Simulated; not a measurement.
A series of calculations on AlH₂Cl

### Relaxation

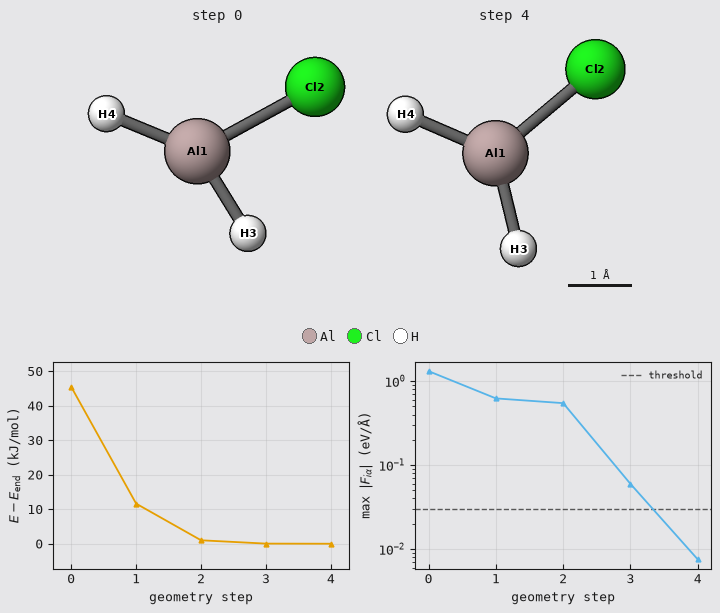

First and last geometry of a relaxation of AlH₂Cl, with the history of the run. The picture is a ball-and-stick view, seen face on.

The run was meant to prepare an end point of a later path (reaction) calculation, from a guessed geometry; whether the relaxed structure still is that end point isn't judged here.

Theory: RKS r2SCANh-D4/cc-pVDZ.

Input
```yaml
crystal:
  periodic: [false, false, false]
  atoms:
    - { symbol: Al, position_ang: [0.299211, 0.0, 0.016178] }
    - { symbol: Cl, position_ang: [1.085306, 0.0, 2.05512] }
    - { symbol: H, position_ang: [1.768057, 0.0, -0.475744] }
    - { symbol: H, position_ang: [-1.205574, 0.0, -0.471354] }
basis:
  gaussian: { orbitals: cc-pVDZ }
hamiltonian:
  xc: r2scanh
  dispersion: d4
relax:
  f_tol: 0.03
  max_steps: 50
```

Command:
```bash
dft run input.yaml --threads 1 --pin off --max-ram 2048MiB --backend cpu --events-out ev --progress --plain --runs-dir out
```

What do the curves and the structures tell?

It converged. The largest move after the best rigid fit is that of H3, 0.37 Å. By element the largest moves are H 0.37 Å, Cl 0.30 Å, Al 0.18 Å. Among the contacts that change: Al1–Cl2 2.185 → 2.130 Å, Al1–H3 1.549 → 1.579 Å. Bond angles that change, for instance: Cl2–Al1–H3 87.4° → 117.0°, H3–Al1–H4 143.5° → 126.2°, Cl2–Al1–H4 129.0° → 116.8°. Over 4 geometry steps the energy falls by 45.5 kJ/mol. Largest force component: 1.3 eV/Å at the start, 0.0075 eV/Å at the end. Cost: 5.5 s on 1 thread of Intel(R) Xeon(R) 6975P-C (Granite Rapids), with other jobs on the host, peak memory 0.13 GiB.

```
step  E − E(0), kJ/mol  largest force component, eV/Å
   0              0.00                         1.3136
   1            -33.85                         0.6223
   2            -44.48                         0.5464
   3            -45.44                         0.0596
   4            -45.48                         0.0075
```

### Relaxation

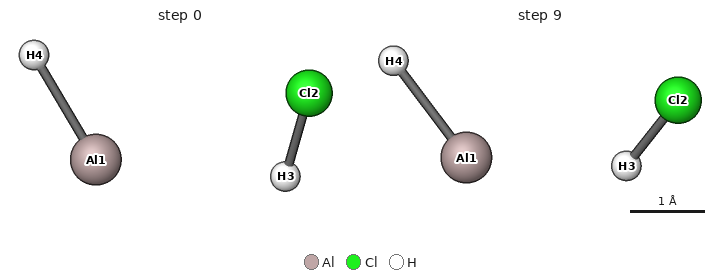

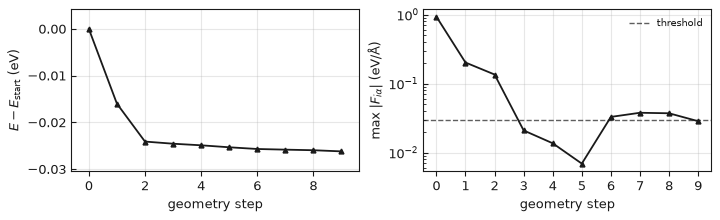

First and last geometry of a relaxation of AlH$_{2}$Cl, with the history of the run. The picture is a ball-and-stick view, seen from a free direction.

The run was meant to prepare an end point of a later path (reaction) calculation, from a guessed geometry; whether the relaxed structure still is that end point isn't judged here.

These are results of RKS r2SCANh-D4/cc-pVDZ, not measurements. Set-up: no spin polarisation; force threshold 0.03 eV/Å; at most 50 steps.

What do the curves and the structures tell?

Answer. It converged. The largest move after the best rigid fit is that of H3, 0.30 Å. By element the largest moves are H 0.30 Å, Al 0.16 Å, Cl 0.16 Å. Near-neighbour distances that change, for instance: Al1–H3 2.758 → 2.336 Å, Al1–Cl2 3.431 → 3.355 Å, Al1–H4 1.675 → 1.656 Å, Cl2–H3 1.339 → 1.329 Å. Over 9 geometry steps the energy falls by 0.026 eV. The largest force component goes from 0.94 to 0.029 eV/Å.

Limits of the set-up: the start holds two separate molecules, 2.8 Å apart at their closest, whose relative position is a soft coordinate.

### Path

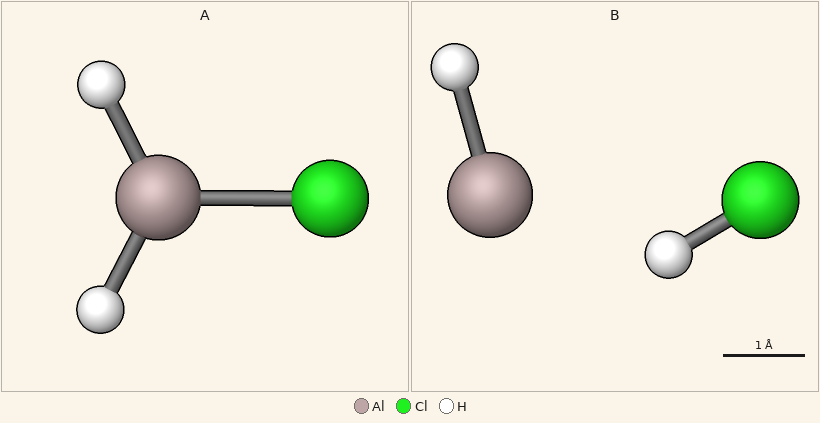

The two relaxed end points of a path for AlH₂Cl. A ball-and-stick model, seen face on.

Computed with an electronic-structure code, RKS r2SCANh-D4/cc-pVDZ.

Settings: 9 movable images; climbing image; force threshold 0.05 eV/Å; iteration limit 60.

Start:
```xyz
4

Al    0.4574    0.0000    0.1081
Cl    0.8217    0.0000    2.2068
H     1.7210    0.0000   -0.8382
H    -1.0530    0.0000   -0.3525
```

End:
```xyz
4

Al    0.0395    0.0000   -0.9383
Cl    1.7148    0.0000    1.9685
H     1.7623    0.0000    0.6400
H    -1.5697    0.0000   -0.5459
```

### What barrier does the band find between them, and by what path?

The energy climbs by 284.7 kJ/mol to image 7 and then falls by 10.6 kJ/mol, so the end point sits at +274.0 kJ/mol. Breaking: Al1–Cl2 (2.13 → 2.65 at the top → 3.36 Å), Al1–H3 (1.58 → 1.76 at the top → 2.34 Å). Forming: Cl2–H3 (3.18 → 1.56 at the top → 1.33 Å). The band converged in 7 iterations, with a climbing image at the top.

Energies of the converged images:

| image | path (Å) | E (kJ/mol) |
| --- | --- | --- |
| 0 | 0.00 | 0.0 |
| 1 | 0.23 | 7.8 |
| 2 | 0.46 | 33.0 |
| 3 | 0.69 | 78.7 |
| 4 | 0.92 | 145.5 |
| 5 | 1.15 | 218.3 |
| 6 | 1.38 | 269.1 |
| 7 | 1.61 | 284.7 |
| 8 | 1.90 | 276.9 |
| 9 | 2.19 | 274.2 |
| 10 | 2.49 | 274.0 |

The geometry at the top of the path:

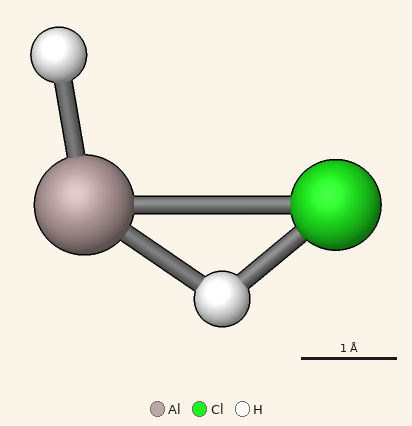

Cost: 62 s on 1 thread of Intel(R) Xeon(R) 6975P-C (Granite Rapids), on a shared host, peak memory 0.13 GiB.
